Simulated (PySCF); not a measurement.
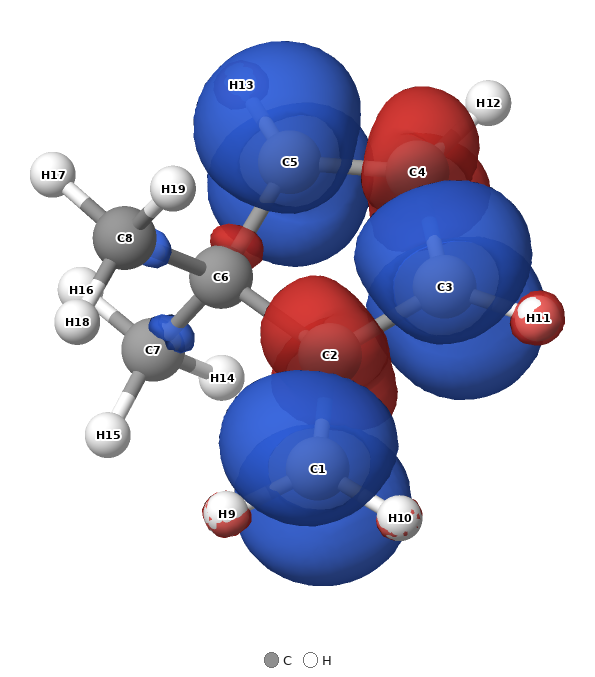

Figure 1: C₈H₁₁ (SMILES [CH2]C1=CC=CC1(C)C) (doublet). Isosurfaces of the spin density (α minus β) at +0.015 (blue) and −0.015 e/Å³ (red), seen at a tilt.

Geometry: GFN2-xTB.

Method: PySCF 2.14.0, density-fitted response routines, UKS B3LYP, pcH-1 on C H, non-relativistic, mean-field spin-orbit, GIAO.

```xyz
19

C     2.1183   -0.4902    0.0327
C     1.0169    0.2882    0.0722
C     0.9727    1.6934    0.2229
C    -0.3622    2.1275    0.2214
C    -1.2010    1.0670    0.0756
C    -0.4178   -0.2087   -0.0385
C    -0.6707   -0.8842   -1.3914
C    -0.7671   -1.1705    1.1028
H     2.0592   -1.5573   -0.0852
H     3.1025   -0.0636    0.1175
H     1.8362    2.3252    0.3232
H    -0.6667    3.1555    0.3220
H    -2.2743    1.0926    0.0389
H    -0.4172   -0.2051   -2.2023
H    -0.0616   -1.7798   -1.4856
H    -1.7183   -1.1625   -1.4838
H    -1.8211   -1.4365    1.0612
H    -0.1749   -2.0791    1.0257
H    -0.5627   -0.7025    2.0633
```

### Describe the spin distribution.

The unpaired spin (1 electron) lies mostly on C3 (about 0.3), C5 (about 0.3) and C1 (about 0.3), in electrons by Hirshfeld's partition.

Timing: the PySCF run behind this (19 atoms in its input) took 1.8 min on one thread of Arm Neoverse V2, with a peak memory of 0.97 GiB. The host was shared with other jobs, which can slow a run.
